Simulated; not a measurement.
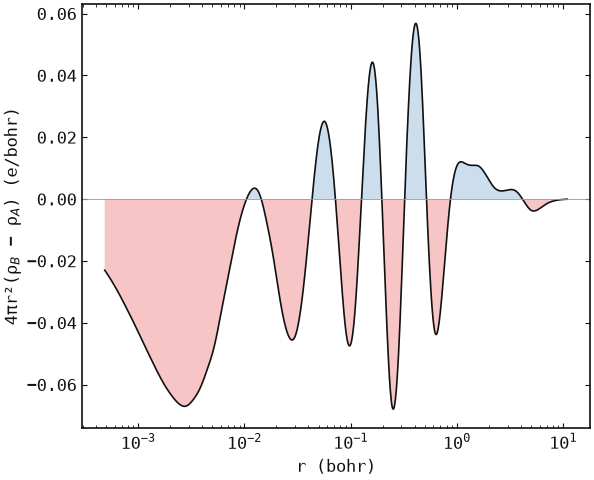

The neutral rutherfordium atom in [Rn] 5f14 6d2 7s2 (high spin) was computed by two methods: PBE; SOGGA. Both runs are scalar-relativistic, spin-polarised and spherical. Computed with the in-house radial solver.

The plot shows the radial density of run B less that of run A; on the logarithmic r axis, areas aren't charges.

A is PBE and B is SOGGA.

**Where does the charge move between the methods?**

B holds 0.027 electrons more than A where the difference is positive (most at r = 0.41 bohr) and as many fewer where it is negative (most at r = 0.25 bohr), out of 104 electrons.

Of two timed runs behind this, the shorter needed 0.28 s of wall time and the longer 0.29 s, on one thread (processor not recorded).
